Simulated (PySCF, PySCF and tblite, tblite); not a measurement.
# C₅H₄F₂OSe: telling isomers apart by computed NMR, part 3 of 4

PySCF and tblite. Atoms count from 0.

### 12 The ensemble, isomer C: properties at B3LYP/pcSseg-1 in acetonitrile

What the job is given:

```
{"job": {"study": "conf", "smiles": "FCC1=C(F)[Se]C=CO1", "search": {"seed": 2079, "n_embed": 150, "ff_keep": 22, "window": 2.5, "nmax": 4, "temps": [250, 298.15, 350], "t_ref": 298.15, "order": 0.0005}, "level": {"nmr": {"xc": "B3LYP", "basis": "pcSseg-1", "solvent": "acetonitrile"}}, "kind": "conf"}, "charge": 0, "multiplicity": 1}
F     -2.511828    -1.002726     0.755233
C     -2.020404    -0.324615    -0.334655
C     -0.576935     0.047636    -0.116604
C     -0.210292     1.214526     0.408575
F     -1.138746     2.127666     0.730654
Se     1.564870     1.831129     0.780211
C      2.302989     0.135142     0.259889
C      1.606786    -0.872532    -0.240134
O      0.272396    -0.964511    -0.493544
H     -2.100876    -1.000647    -1.191242
H     -2.644052     0.563731    -0.465097
H      3.365890     0.048576     0.406076
H      2.085815    -1.802889    -0.517089
```

Standard output:

```text
conformer  sym    E(xTB)   E(DFT)   G(298.15 K)  weight  dipole/D
    1     C1      0.000    0.000    0.000   1.0000    3.064

mean shielding (ppm) by class
class atoms           250 K   298.15 K      350 K
  0 F  0            410.278    410.278    410.278
  1 C  1             99.731     99.731     99.731
  2 C  2             35.073     35.073     35.073
  3 C  3             22.578     22.578     22.578
  4 F  4            305.927    305.927    305.927
  5 Se 5           1469.333   1469.333   1469.333
  6 C  6             81.685     81.685     81.685
  7 C  7             34.024     34.024     34.024
  8 O  8            188.453    188.453    188.453
  9 H  9,10          26.405     26.405     26.405
 10 H  11            26.946     26.946     26.946
 11 H  12            25.402     25.402     25.402
```

The search (ETKDG and KDG, UFF, GFN2-xTB) embedded 150 structures, kept 3 distinct ones after the force field and 1 after xTB; 1 was carried on (window 2.5 kcal/mol at the search's own energies). Energies: B3LYP/pcSseg-1 in acetonitrile with D3(BJ).

The conformers at 298 K:

| no. | group | mirror pair | ΔE xTB | ΔE DFT | ΔG | weight (%) | μ (D) | F0–C1–C2–O8 (°) | A, B, C (GHz) |
| --- | --- | --- | --- | --- | --- | --- | --- | --- | --- |
| 1 | C1 | yes | 0.00 | 0.00 | 0.00 | 100.0 | 3.06 | 86 | 2.00, 0.83, 0.62 |

Energies in kcal/mol. ΔG holds xTB vibrations and rotation, symmetry numbers and mirror pairs.

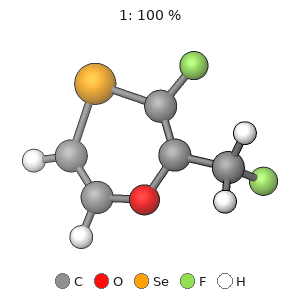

The one conformer.

Shifts against references run at the same level ($^{1}$H TMS 31.81, $^{13}$C TMS 182.8 ppm of shielding), by class of atoms, at 298 K:

| atoms | environment | average |
| --- | --- | --- |
| C3 | β carbon of an enol-ether or enamine type C=C | 160.2 |
| C7 | alkene carbon bearing oxygen | 148.8 |
| C2 | alkene carbon bearing oxygen | 147.8 |
| C6 | β carbon of an enol-ether or enamine type C=C | 101.1 |
| C1 | allylic sp3 CH2 bonded to F | 83.1 |
| H12 | hydrogen on an alkene carbon bearing oxygen | 6.41 |
| H9, H10 | hydrogen on an allylic sp3 CH2 bonded to F | 5.40 |
| H11 | hydrogen on a β carbon of an enol-ether or enamine type C=C | 4.86 |
| F4 | vinylic fluorine | 305.9 (σ) |
| F0 | fluorine on an sp3 carbon | 410.3 (σ) |
| Se5 | selenium bonded to 2 C, in a 6-membered ring | 1469 (σ) |
| O8 | ether oxygen | 188.5 (σ) |

Effective distances for nuclear Overhauser effects, ⟨r⁻⁶⟩^(−1/6) over all pairs of two classes (Å): H11···H12 2.43.

### 13 GFN2-xTB relaxation, isomer D, conformer 1

What the job is given:

```
{"job": {"xc": "GFN2-xTB", "basis": "xTB", "kind": "relax"}, "charge": 0, "multiplicity": 1}
O     -1.208100     1.140800     1.478300
C     -1.593100    -0.048600     1.353100
C     -1.546300    -0.777500     0.078700
F     -2.109500    -2.004600     0.039600
C     -1.026000    -0.303200    -1.053900
Se    -0.140500     1.396900    -1.263300
C      1.575900     0.574800    -0.968300
C      2.104900     0.513100     0.263400
F      3.313600    -0.080700     0.454300
H     -1.969000    -0.569600     2.240800
H     -1.079600    -0.920600    -1.950800
H      2.112000     0.155300    -1.808300
H      1.561400     0.924400     1.118700
```

Standard output:

```text
step      E/eV     max force
  0    -798.30367    3.496
  1    -798.36588    3.922
  2    -798.45960    0.529
  3    -798.47689    0.415
  4    -798.50302    0.431
  5    -798.50971    0.238
  6    -798.51698    0.272
  7    -798.52081    0.251
  8    -798.52420    0.187
  9    -798.52657    0.144
 10    -798.52875    0.153
 11    -798.53045    0.140
 12    -798.53148    0.078
 13    -798.53208    0.073
 14    -798.53279    0.086
 15    -798.53398    0.133
 16    -798.53562    0.126
 17    -798.53738    0.114
 18    -798.53924    0.133
 19    -798.54129    0.131
 20    -798.54342    0.139
 21    -798.54527    0.121
 22    -798.54672    0.119
 23    -798.54809    0.124
 24    -798.54956    0.160
 25    -798.55082    0.116
 26    -798.55174    0.088
 27    -798.55258    0.094
 28    -798.55371    0.129
 29    -798.55531    0.159
 30    -798.55716    0.145
 31    -798.55907    0.147
 32    -798.56134    0.156
 33    -798.56489    0.249
 34    -798.57080    0.361
 35    -798.57739    0.540
 36    -798.59022    0.483
 37    -798.61209    0.625
 38    -798.64211    0.851
 39    -798.68047    0.986
 40    -798.70000    1.465
 41    -798.73110    0.788
 42    -798.76422    0.589
 43    -798.80222    0.416
 44    -798.82936    0.593
 45    -798.85693    0.772
 46    -798.90211    0.789
 47    -798.94071    0.813
 48    -798.96386    0.492
 49    -798.98367    0.350
 50    -798.99671    0.433
 51    -799.02717    0.528
 52    -799.06119    0.380
 53    -799.07330    0.565
 54    -799.09122    0.519
 55    -799.10335    0.282
 56    -799.12248    0.223
 57    -799.13239    0.241
 58    -799.14116    0.225
 59    -799.14692    0.246
 60    -799.15446    0.268
 61    -799.16380    0.267
 62    -799.17457    0.408
 63    -799.18103    0.305
 64    -799.18798    0.264
 65    -799.19408    0.254
 66    -799.19903    0.257
 67    -799.20261    0.164
 68    -799.20564    0.098
 69    -799.20710    0.125
 70    -799.20847    0.097
 71    -799.20959    0.096
 72    -799.21073    0.089
 73    -799.21149    0.073
 74    -799.21198    0.045
 75    -799.21218    0.041
 76    -799.21229    0.029
 77    -799.21229    0.029
 78    -799.21233    0.025
 79    -799.21243    0.024
 80    -799.21252    0.030
 81    -799.21261    0.022
 82    -799.21267    0.021
 83    -799.21274    0.024
 84    -799.21282    0.030
 85    -799.21290    0.031
 86    -799.21301    0.044
 87    -799.21317    0.051
 88    -799.21343    0.058
 89    -799.21381    0.069
 90    -799.21422    0.068
 91    -799.21464    0.057
 92    -799.21517    0.071
 93    -799.21593    0.095
 94    -799.21678    0.092
 95    -799.21738    0.052
 96    -799.21774    0.047
 97    -799.21804    0.060
 98    -799.21834    0.070
 99    -799.21871    0.055
100    -799.21919    0.047
101    -799.21955    0.053
102    -799.22002    0.057
103    -799.22041    0.066
104    -799.22057    0.052
105    -799.22081    0.036
106    -799.22091    0.031
107    -799.22104    0.029
108    -799.22112    0.031
109    -799.22122    0.026
110    -799.22127    0.025
111    -799.22133    0.019
112    -799.22138    0.018
113    -799.22144    0.028
114    -799.22150    0.032
115    -799.22157    0.027
116    -799.22164    0.022
117    -799.22173    0.027
118    -799.22186    0.039
119    -799.22203    0.046
120    -799.22222    0.039
121    -799.22240    0.043
122    -799.22256    0.041
123    -799.22277    0.048
124    -799.22298    0.045
125    -799.22305    0.065
126    -799.22321    0.033
127    -799.22327    0.024
128    -799.22338    0.022
129    -799.22345    0.028
130    -799.22354    0.026
131    -799.22358    0.017
132    -799.22360    0.010
133    -799.22361    0.008
134    -799.22362    0.007
135    -799.22363    0.006
136    -799.22363    0.006
137    -799.22364    0.008
138    -799.22365    0.007
139    -799.22366    0.006
140    -799.22366    0.005
141    -799.22366    0.004
```

Relaxing gained 0.920 eV and moved the atoms by 1.29 Å on average (rms).

### 14 Shieldings, isomer D, conformer 1: B3LYP/pcSseg-1 in acetonitrile

What the job is given:

```
{"job": {"xc": "B3LYP", "basis": "pcSseg-1", "solvent": "acetonitrile", "kind": "nmr", "pop": false}, "charge": 0, "multiplicity": 1}
O     -1.815351     0.557689     1.901767
C     -2.550866    -0.154134     1.232009
C     -2.069893    -0.759031     0.026637
F     -2.912778    -1.536639    -0.683187
C     -0.796880    -0.549231    -0.385777
Se     0.339321     0.518223     0.597676
C      1.839962     0.323557    -0.574686
C      2.994569     0.914255    -0.313565
F      4.050305     0.785854    -1.127420
H     -3.590016    -0.354930     1.520352
H     -0.424437    -1.000710    -1.293834
H      1.724176    -0.281288    -1.461989
H      3.207500     1.536870     0.544289
```

Standard output:

```text
coarse grid: 58904 points
cycle   1  E = -2868.9079168742  dE =  4.961e-01  |g| = 1.197e+00  |ddm| = 3.699e+00
cycle   2  E = -2868.3552060446  dE =  5.527e-01  |g| = 1.980e+00  |ddm| = 2.423e+00
cycle   3  E = -2869.0427381509  dE = -6.875e-01  |g| = 4.603e-01  |ddm| = 2.059e+00
cycle   4  E = -2869.0783539576  dE = -3.562e-02  |g| = 1.394e-01  |ddm| = 3.860e-01
cycle   5  E = -2869.0812846672  dE = -2.931e-03  |g| = 4.633e-02  |ddm| = 1.353e-01
cycle   6  E = -2869.0817334774  dE = -4.488e-04  |g| = 1.534e-02  |ddm| = 4.260e-02
cycle   7  E = -2869.0817827830  dE = -4.931e-05  |g| = 4.019e-03  |ddm| = 1.682e-02
cycle   8  E = -2869.0817860732  dE = -3.290e-06  |g| = 1.221e-03  |ddm| = 4.415e-03
final grid: 125024 points
cycle   9  E = -2869.0817889702  dE =  5.319e-07  |g| = 2.127e-03  |ddm| = 3.226e-03
cycle  10  E = -2869.0817865040  dE =  2.466e-06  |g| = 4.049e-03  |ddm| = 4.891e-03
cycle  11  E = -2869.0817898638  dE = -3.360e-06  |g| = 4.614e-04  |ddm| = 3.275e-03
cycle  12  E = -2869.0817899041  dE = -4.026e-08  |g| = 5.106e-05  |ddm| = 3.638e-04
cycle  13  E = -2869.0817899046  dE = -4.675e-10  |g| = 1.203e-05  |ddm| = 5.029e-05
converged SCF energy = -2869.0817899046

GIAO shielding tensors (ppm)
atom      isotropic    diamagn.    paramagn.     s11        s22        s33       span
  0 O     -254.651     411.804    -666.455   -790.214   -323.847    350.108   1140.321
  1 C       -8.961     247.295    -256.257    -80.743    -39.199     93.058    173.801
  2 C       19.099     254.754    -235.655    -67.726     52.833     72.190    139.916
  3 F      317.205     474.070    -156.865    228.563    341.639    381.413    152.849
  4 C       29.188     260.256    -231.067    -55.972      4.294    139.243    195.215
  5 Se    1285.525    2996.536   -1711.011    933.784   1454.725   1468.065    534.281
  6 C       55.138     258.488    -203.349    -25.512     74.284    116.643    142.155
  7 C       20.349     250.310    -229.962    -83.922     72.313     72.655    156.577
  8 F      280.812     468.715    -187.903    175.770    278.824    387.840    212.070
  9 H       22.091      25.044      -2.952     19.718     22.797     23.759      4.040
 10 H       23.799      32.149      -8.350     20.689     20.820     29.889      9.200
 11 H       25.665      31.437      -5.772     22.730     24.880     29.385      6.655
 12 H       24.698      29.902      -5.205     20.944     23.593     29.556      8.612
```

Run time: 25 s. Hardware: 1 thread of Arm Neoverse V2, shared host.

Key values: HOMO -6.16 eV, LUMO -2.34 eV; dipole 1.23 D.

### 15 The ensemble, isomer D: properties at B3LYP/pcSseg-1 in acetonitrile

What the job is given:

```
{"job": {"study": "conf", "smiles": "O=C/C(F)=C\\[Se]/C=C/F", "search": {"seed": 2079, "n_embed": 150, "ff_keep": 22, "window": 2.5, "nmax": 4, "temps": [250, 298.15, 350], "t_ref": 298.15, "order": 0.0005}, "level": {"nmr": {"xc": "B3LYP", "basis": "pcSseg-1", "solvent": "acetonitrile"}}, "kind": "conf"}, "charge": 0, "multiplicity": 1}
O     -1.815351     0.557689     1.901767
C     -2.550866    -0.154134     1.232009
C     -2.069893    -0.759031     0.026637
F     -2.912778    -1.536639    -0.683187
C     -0.796880    -0.549231    -0.385777
Se     0.339321     0.518223     0.597676
C      1.839962     0.323557    -0.574686
C      2.994569     0.914255    -0.313565
F      4.050305     0.785854    -1.127420
H     -3.590016    -0.354930     1.520352
H     -0.424437    -1.000710    -1.293834
H      1.724176    -0.281288    -1.461989
H      3.207500     1.536870     0.544289
```

Standard output:

```text
conformer  sym    E(xTB)   E(DFT)   G(298.15 K)  weight  dipole/D
    1     Cs      0.000    0.000    0.000   1.0000    1.226

mean shielding (ppm) by class
class atoms           250 K   298.15 K      350 K
  0 O  0           -254.651   -254.651   -254.651
  1 C  1             -8.961     -8.961     -8.961
  2 C  2             19.099     19.099     19.099
  3 F  3            317.205    317.205    317.205
  4 C  4             29.189     29.189     29.189
  5 Se 5           1285.525   1285.525   1285.525
  6 C  6             55.139     55.139     55.139
  7 C  7             20.349     20.349     20.349
  8 F  8            280.812    280.812    280.812
  9 H  9             22.091     22.091     22.091
 10 H  10            23.799     23.799     23.799
 11 H  11            25.665     25.665     25.665
 12 H  12            24.698     24.698     24.698
```

The search (ETKDG and KDG, UFF, GFN2-xTB) embedded 150 structures, kept 4 distinct ones after the force field and 1 after xTB; 1 was carried on (window 2.5 kcal/mol at the search's own energies). Energies: B3LYP/pcSseg-1 in acetonitrile with D3(BJ).

The conformers at 298 K:

| no. | group | mirror pair | ΔE xTB | ΔE DFT | ΔG | weight (%) | μ (D) | O0–C1–C2–F3 (°) | C2–C4–Se5–C6 (°) | C4–Se5–C6–C7 (°) | A, B, C (GHz) |
| --- | --- | --- | --- | --- | --- | --- | --- | --- | --- | --- | --- |
| 1 | Cs | no | 0.00 | 0.00 | 0.00 | 100.0 | 1.23 | -180 | -180 | -179 | 3.14, 0.54, 0.46 |

Energies in kcal/mol. ΔG holds xTB vibrations and rotation, symmetry numbers and mirror pairs.

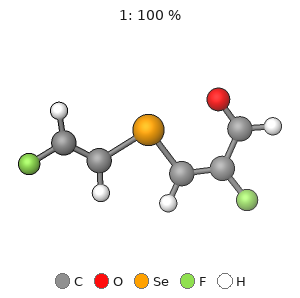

The one conformer.

Shifts against references run at the same level ($^{1}$H TMS 31.81, $^{13}$C TMS 182.8 ppm of shielding), by class of atoms, at 298 K:

| atoms | environment | average |
| --- | --- | --- |
| C1 | aldehyde carbonyl carbon | 191.8 |
| C2 | α carbon of a C=C–C=O unit | 163.7 |
| C7 | alkene CH | 162.5 |
| C4 | β carbon of a C=C–C=O unit | 153.6 |
| C6 | alkene CH | 127.7 |
| H9 | hydrogen on an aldehyde carbonyl carbon | 9.72 |
| H10 | hydrogen on a β carbon of a C=C–C=O unit | 8.01 |
| H12 | hydrogen on an alkene CH | 7.11 |
| H11 | hydrogen on an alkene CH | 6.14 |
| O0 | aldehyde oxygen | -254.7 (σ) |
| F8 | vinylic fluorine | 280.8 (σ) |
| F3 | vinylic fluorine | 317.2 (σ) |
| Se5 | selenium bonded to 2 C | 1286 (σ) |

Effective distances for nuclear Overhauser effects, ⟨r⁻⁶⟩^(−1/6) over all pairs of two classes (Å): H10···H11 2.27; H11···H12 3.09.

### 16 GFN2-xTB relaxation, isomer E, conformer 1

What the job is given:

```
{"job": {"xc": "GFN2-xTB", "basis": "xTB", "kind": "relax"}, "charge": 0, "multiplicity": 1}
F     -2.794700    -0.068800    -1.032200
C     -2.064800     0.400800     0.030300
F     -2.522300    -0.176800     1.212400
C     -0.614400     0.059100    -0.157800
C     -0.249000    -1.226100    -0.304700
Se     1.519600    -1.697100    -0.869000
C      2.313600    -0.233600     0.085200
C      1.689200     0.933200     0.215900
O      0.332100     1.089300    -0.102400
H     -2.183800     1.496900     0.110900
H     -0.984300    -2.020300    -0.246400
H      3.331200    -0.337500     0.432600
H      2.223100     1.781300     0.607400
```

Standard output:

```text
step      E/eV     max force
  0    -799.42329    2.242
  1    -799.55940    0.989
  2    -799.65644    1.018
  3    -799.71296    0.653
  4    -799.74522    0.468
  5    -799.76599    0.489
  6    -799.79248    0.463
  7    -799.80412    0.272
  8    -799.80971    0.189
  9    -799.81468    0.251
 10    -799.82078    0.266
 11    -799.82594    0.182
 12    -799.82965    0.150
 13    -799.83275    0.154
 14    -799.83596    0.185
 15    -799.83854    0.129
 16    -799.84005    0.093
 17    -799.84109    0.097
 18    -799.84229    0.120
 19    -799.84372    0.116
 20    -799.84498    0.081
 21    -799.84576    0.074
 22    -799.84626    0.055
 23    -799.84677    0.071
 24    -799.84733    0.069
 25    -799.84786    0.084
 26    -799.84832    0.083
 27    -799.84871    0.057
 28    -799.84903    0.051
 29    -799.84927    0.037
 30    -799.84927    0.037
 31    -799.84937    0.033
 32    -799.84960    0.028
 33    -799.84966    0.029
 34    -799.84992    0.043
 35    -799.85009    0.044
 36    -799.85024    0.033
 37    -799.85036    0.039
 38    -799.85053    0.046
 39    -799.85075    0.059
 40    -799.85100    0.053
 41    -799.85125    0.042
 42    -799.85147    0.039
 43    -799.85170    0.046
 44    -799.85195    0.051
 45    -799.85215    0.041
 46    -799.85227    0.029
 47    -799.85236    0.026
 48    -799.85248    0.033
 49    -799.85263    0.037
 50    -799.85280    0.036
 51    -799.85298    0.039
 52    -799.85316    0.045
 53    -799.85338    0.044
 54    -799.85359    0.038
 55    -799.85379    0.039
 56    -799.85395    0.043
 57    -799.85412    0.040
 58    -799.85429    0.032
 59    -799.85444    0.031
 60    -799.85454    0.021
 61    -799.85460    0.017
 62    -799.85464    0.017
 63    -799.85466    0.012
 64    -799.85468    0.012
 65    -799.85469    0.011
 66    -799.85470    0.007
 67    -799.85470    0.006
 68    -799.85471    0.004
 69    -799.85471    0.006
 70    -799.85471    0.006
 71    -799.85472    0.006
 72    -799.85473    0.007
 73    -799.85473    0.007
 74    -799.85474    0.007
 75    -799.85474    0.005
 76    -799.85474    0.006
 77    -799.85475    0.007
 78    -799.85475    0.008
 79    -799.85476    0.009
 80    -799.85478    0.013
 81    -799.85480    0.014
 82    -799.85483    0.011
 83    -799.85485    0.011
 84    -799.85486    0.012
 85    -799.85488    0.015
 86    -799.85490    0.014
 87    -799.85492    0.013
 88    -799.85494    0.013
 89    -799.85496    0.012
 90    -799.85498    0.011
 91    -799.85500    0.009
 92    -799.85501    0.010
 93    -799.85503    0.014
 94    -799.85507    0.022
 95    -799.85514    0.029
 96    -799.85522    0.030
 97    -799.85528    0.037
 98    -799.85535    0.038
 99    -799.85542    0.035
100    -799.85551    0.021
101    -799.85558    0.022
102    -799.85565    0.018
103    -799.85569    0.019
104    -799.85572    0.011
105    -799.85573    0.029
106    -799.85576    0.009
107    -799.85577    0.006
108    -799.85578    0.007
109    -799.85579    0.008
110    -799.85580    0.010
111    -799.85582    0.011
112    -799.85584    0.006
113    -799.85584    0.007
114    -799.85585    0.005
115    -799.85585    0.004
```

Relaxing gained 0.433 eV and moved the atoms by 0.27 Å on average (rms).

### 17 Shieldings, isomer E, conformer 1: B3LYP/pcSseg-1 in acetonitrile

What the job is given:

```
{"job": {"xc": "B3LYP", "basis": "pcSseg-1", "solvent": "acetonitrile", "kind": "nmr", "pop": false}, "charge": 0, "multiplicity": 1}
F     -2.643268     0.162953    -1.125974
C     -2.008317     0.422608     0.042894
F     -2.683887    -0.273417     0.989562
C     -0.558920    -0.002610    -0.016557
C     -0.232804    -1.263144    -0.273682
Se     1.545589    -1.930193    -0.376355
C      2.315301    -0.213885     0.006155
C      1.619713     0.889301     0.221563
O      0.263046     1.070891     0.225496
H     -2.106597     1.495661     0.261791
H     -1.009440    -1.992365    -0.442728
H      3.391582    -0.199025     0.036761
H      2.103614     1.833711     0.433346
```

Standard output:

```text
coarse grid: 58904 points
cycle   1  E = -2868.9609073983  dE =  5.574e-01  |g| = 1.095e+00  |ddm| = 3.713e+00
cycle   2  E = -2868.8251424040  dE =  1.358e-01  |g| = 1.347e+00  |ddm| = 1.289e+00
cycle   3  E = -2869.0812992312  dE = -2.562e-01  |g| = 2.135e-01  |ddm| = 8.884e-01
cycle   4  E = -2869.0877732163  dE = -6.474e-03  |g| = 6.298e-02  |ddm| = 1.373e-01
cycle   5  E = -2869.0882662778  dE = -4.931e-04  |g| = 1.980e-02  |ddm| = 5.477e-02
cycle   6  E = -2869.0883452521  dE = -7.897e-05  |g| = 6.241e-03  |ddm| = 1.763e-02
cycle   7  E = -2869.0883528437  dE = -7.592e-06  |g| = 1.558e-03  |ddm| = 6.886e-03
final grid: 125024 points
cycle   8  E = -2869.0883244328  dE =  1.283e-06  |g| = 2.792e-03  |ddm| = 4.367e-03
cycle   9  E = -2869.0883194499  dE =  4.983e-06  |g| = 5.354e-03  |ddm| = 7.359e-03
cycle  10  E = -2869.0883263636  dE = -6.914e-06  |g| = 4.539e-04  |ddm| = 4.696e-03
cycle  11  E = -2869.0883264114  dE = -4.780e-08  |g| = 4.884e-05  |ddm| = 3.773e-04
cycle  12  E = -2869.0883264117  dE = -2.883e-10  |g| = 1.255e-05  |ddm| = 3.545e-05
converged SCF energy = -2869.0883264117

GIAO shielding tensors (ppm)
atom      isotropic    diamagn.    paramagn.     s11        s22        s33       span
  0 F      299.507     472.808    -173.301    192.294    339.268    366.959    174.664
  1 C       61.097     238.036    -176.940     51.502     61.762     70.026     18.524
  2 F      299.375     472.831    -173.456    192.133    339.346    366.647    174.515
  3 C       24.843     254.360    -229.517    -82.128     60.326     96.331    178.460
  4 C       73.092     254.376    -181.284    -16.939     85.082    151.134    168.073
  5 Se    1561.922    2994.873   -1432.951    867.975   1855.640   1962.151   1094.176
  6 C       82.208     256.062    -173.854     -4.406    106.381    144.648    149.053
  7 C       32.625     245.864    -213.239    -70.587     69.751     98.712    169.299
  8 O      181.846     399.417    -217.571     69.091    163.120    313.328    244.237
  9 H       25.660      27.061      -1.401     24.309     24.485     28.185      3.876
 10 H       26.204      30.512      -4.308     23.866     25.092     29.655      5.789
 11 H       27.170      29.130      -1.960     24.911     26.085     30.515      5.604
 12 H       25.535      28.220      -2.684     23.548     24.650     28.408      4.860
```

It took 25 s on 1 thread of Arm Neoverse V2, shared host; peak memory 1.2 GiB.

Key values: HOMO -5.39 eV, LUMO -1.15 eV; dipole 2.75 D.

(Part 3 of 4 ends here.)
